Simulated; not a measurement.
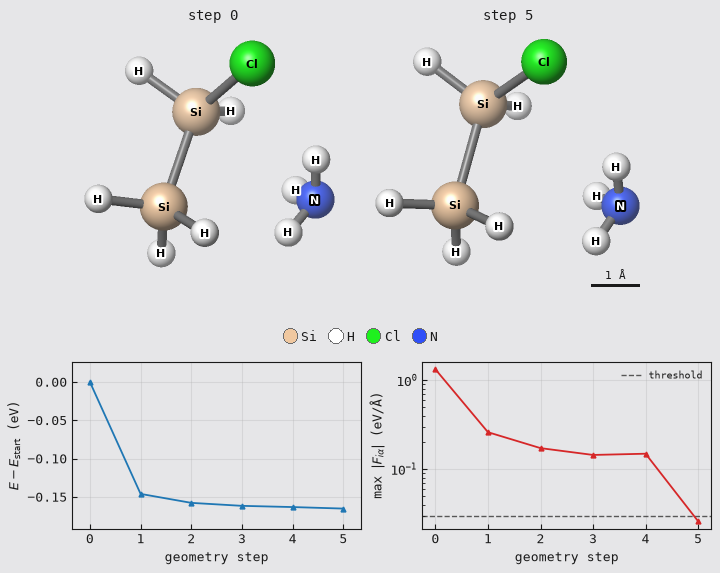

First and last geometry of a relaxation of Si2NH8Cl, with the history of the run. The picture is a ball-and-stick view, seen at a tilt.

The run was meant to prepare an end point of a later path (reaction) calculation, from a guessed geometry; whether the relaxed structure still is that end point isn't judged here.

Computed with UKS B3LYP-D4/cc-pVDZ.

Input file:
```yaml
crystal:
  periodic: [false, false, false]
  atoms:
    - { symbol: Si, position_ang: [-1.354315, -0.108408, -0.067985] }
    - { symbol: Si, position_ang: [0.377574, -1.24236, 0.837477] }
    - { symbol: H, position_ang: [-1.296681, 0.177156, -1.52943] }
    - { symbol: H, position_ang: [-2.604434, -0.9028, 0.16897] }
    - { symbol: Cl, position_ang: [-1.696017, 1.728035, 0.932463] }
    - { symbol: H, position_ang: [1.748531, 0.780686, -0.363923] }
    - { symbol: "N", position_ang: [1.233966, 1.40903, -0.980353] }
    - { symbol: H, position_ang: [1.34137, -0.372145, 1.57617] }
    - { symbol: H, position_ang: [-0.177812, -2.246355, 1.799429] }
    - { symbol: H, position_ang: [1.118414, -1.975148, -0.238522] }
    - { symbol: H, position_ang: [0.779354, 0.855386, -1.70312] }
    - { symbol: H, position_ang: [0.530049, 1.896926, -0.431175] }
magnetization:
  spin_polarized: true
basis:
  gaussian: { orbitals: cc-pVDZ }
hamiltonian:
  xc: b3lyp
  dispersion: d4
relax:
  f_tol: 0.03
  max_steps: 50
output:
  orbitals: {}
```

Launched with:
```bash
dft run input.yaml --threads 4 --pin off --max-ram 5120MiB --backend cpu --events-out ev --progress --plain --runs-dir out
```

> Did the run converge, and what did it change?

It converged. The largest move after the best rigid fit is that of H6, 0.33 Å. By element the largest moves are H 0.33 Å, N 0.25 Å, Si 0.24 Å, Cl 0.08 Å. Near-neighbour distances that change, for instance: Si1–Si2 2.259 → 2.362 Å, Si1–H4 1.500 → 1.494 Å, Si1–Cl5 2.119 → 2.114 Å. Among the angles between lasting bonds that change: Si2–Si1–H3 117.4° → 112.9°, Si2–Si1–H4 108.0° → 112.2°, Si1–Si2–H8 113.6° → 110.4°. The energy falls by 0.165 eV in 5 geometry steps. Largest force component: 1.3 eV/Å at the start, 0.026 eV/Å at the end.

Run time: the B3LYP-D4/cc-pVDZ relaxation behind this (12 atoms in its input) took 31 s of wall time on 4 threads of Arm Neoverse N1, with a peak memory of 0.37 GiB. The host was shared, so the time is rough. The program was a development build.
